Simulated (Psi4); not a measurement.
# FH2OSi (SMILES O[SiH]F): UMP2/cc-pVQZ (density fitting, density fitting for correlation, sweep point 6)

Aim: the electronic atomisation energy of FH2OSi at UMP2/cc-pVQZ (density fitting, density fitting for correlation, sweep point 6), from 5 runs. 

The calculation is run with Psi4 1.11.

**1. Starting point**

FH2OSi: 5 atoms, total charge 0, spin state doublet. SMILES: `O[SiH]F`. Geometry: relaxed at PBE0-D4/def2-TZVP.

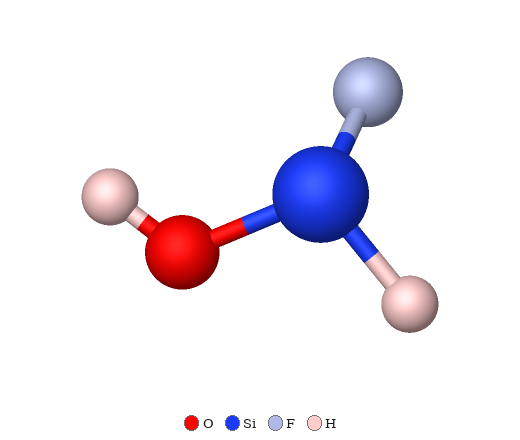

Viewed from a chosen angle; oxygen red, silicon blue, fluorine light blue, hydrogen pink.

**2. The energy at UMP2/cc-pVQZ (density fitting, density fitting for correlation, sweep point 6) (run 1)**

The input, input.inp:

```
memory 1.6 GB

molecule {
  0 2
  O     -0.615200    -0.884600    -0.276300
  Si     0.283900     0.245700     0.493100
  F      0.207000     1.646500    -0.283100
  H     -1.564500    -0.765100    -0.338000
  H      1.688800    -0.242600     0.404400
  symmetry c1
}

set {
  basis cc-pVQZ
  reference uhf
  puream true
  scf_type df
  num_frozen_docc 0
  maxiter 100
}

E, wfn = energy("mp2", return_wfn=True)
```

Command:

```sh
$ psi4 input.inp input.out -n 1
```

input.out:

```text
Psi4 1.11 release

   => Loading Basis Set <=

    Name: CC-PVQZ
    Role: ORBITAL
    Keyword: BASIS

         ---------------------------------------------------------
                                   SCF
                              UHF Reference
                        1 Threads,   1525 MiB Core
         ---------------------------------------------------------

  ==> Geometry <==

    Molecular point group: c1
    Full point group: C1

    Geometry (in Angstrom), charge = 0, multiplicity = 2:

[... 94 lines left out ...]
   @DF-UHF iter SAD:  -463.62420190431095   -4.63624e+02   0.00000e+00
[... 3 lines left out ...]
   @DF-UHF iter   4:  -464.57775340261981   -1.50082e-03   4.68278e-05 DIIS
[... 3 lines left out ...]
   @DF-UHF iter   8:  -464.57791346416968   -6.17704e-07   8.94630e-07 DIIS
[... 3 lines left out ...]
   @DF-UHF iter  12:  -464.57791356361076   -1.23578e-10   1.08405e-08 DIIS
[... 6 lines left out ...]
   @S^2 Expected:                7.500000000E-01
[... 41 lines left out ...]
    Final Occupation by Irrep:
[... 12 lines left out ...]
    Two-Electron Energy =                 289.9767393951345298
[... 26 lines left out ...]
 Dipole Z            :          0.0591227            0.2788047            0.3379275
[... 31 lines left out ...]
	-----------------------------------------------------------
	 ==================> DF-MP2 Energies <====================
	-----------------------------------------------------------
	 Reference Energy          =    -464.5779135636241222 [Eh]
	 Singles Energy            =      -0.0000000000000000 [Eh]
	 Same-Spin Energy          =      -0.1819278574291113 [Eh]
	 Opposite-Spin Energy      =      -0.5696845802112782 [Eh]
	 Correlation Energy        =      -0.7516124376403894 [Eh]
	 Total Energy              =    -465.3295260012645258 [Eh]
	-----------------------------------------------------------
	 ================> DF-SCS-MP2 Energies <==================
	-----------------------------------------------------------
	 SCS Same-Spin Scale       =       0.3333333333333333 [-]
	 SCS Opposite-Spin Scale   =       1.2000000000000000 [-]
	 SCS Same-Spin Energy      =      -0.0606426191430371 [Eh]
	 SCS Opposite-Spin Energy  =      -0.6836214962535339 [Eh]
	 SCS Correlation Energy    =      -0.7442641153965710 [Eh]
	 SCS Total Energy          =    -465.3221776790206832 [Eh]
	-----------------------------------------------------------

	total time  =          1 seconds =       0.02 minutes

    Psi4 run time: 0:00:05.15
```

Run time: 6 s. Hardware: 1 thread of Intel Xeon 6975P-C (Granite Rapids), shared host; peak memory 0.52 GiB.

**3. The F atom (run 2)**

The input, input.in:

```
memory 1600 mb

molecule m {
  0 2
  F      0.000000     0.000000     0.000000
  symmetry c1
}

set basis cc-pVQZ
set reference uhf
set puream true
set scf_type df
set num_frozen_docc 0
set maxiter 100

energy('mp2')
```

Run the same way, it converges to -99.66593 Eh (log not shown).

Runs 3 to 4 aren't shown in full; the table further down has their settings and results.

**4. The Si atom at the same level (run 5)**

The input, job.dat:

```
memory 1600 MB

molecule {
  0 3
  Si     0.000000     0.000000     0.000000
  symmetry c1
}

set basis cc-pVQZ
set reference uhf
set puream true
set scf_type df
set num_frozen_docc 0
set maxiter 100

E, wfn = energy('mp2', return_wfn=True)
print_variables()
```

Run the same way, it converges to -288.96043 Eh (log not shown).

**5. The series**

```tsv
run	level	fitting correlation	partner	energy (Eh)	HOMO energy (eV)	LUMO energy (eV)	correlation energy (mEh)	wall time
1	UMP2/cc-pVQZ (density fitting, density fitting for correlation, sweep point 6)	density fitting	base	-465.329526	-9.71	1.34	-751.6	6 s
2	UMP2/cc-pVQZ (density fitting, density fitting for correlation, sweep point 6)	density fitting	atoms	-99.665927	-18.47	1.61	-252.2	1.3 s
3	UHF/cc-pVQZ (density fitting, sweep point 6)	–	atoms	-0.499946	-13.60	–	–	0.92 s
4	UMP2/cc-pVQZ (density fitting, density fitting for correlation, sweep point 6)	density fitting	atoms	-75.003729	-14.19	2.73	-186.4	1.2 s
5	UMP2/cc-pVQZ (density fitting, density fitting for correlation, sweep point 6)	density fitting	atoms	-288.960433	-8.20	-0.16	-102.0	1.4 s
```

**6. Summary of results**

Level: UMP2/cc-pVQZ (density fitting, density fitting for correlation, sweep point 6).

| quantity | value |
| --- | --- |
| Si atom: total energy | -288.96043 Eh |
| Si atom: HOMO energy (Hartree–Fock orbitals) (highest over α and β) | -8.20 eV |
| Si atom: LUMO energy (Hartree–Fock orbitals) (lowest over α and β) | -0.16 eV |
| Si atom: correlation energy | -102.0 mEh |
| Si atom: ⟨S²⟩ | 2.015 |
| electronic atomisation energy | 19.036 eV |

Taking the molecule apart into free atoms costs 19.04 eV (439 kcal/mol), before zero-point energy and without spin-orbit coupling. All runs together took 11 s, the longest 6 s.
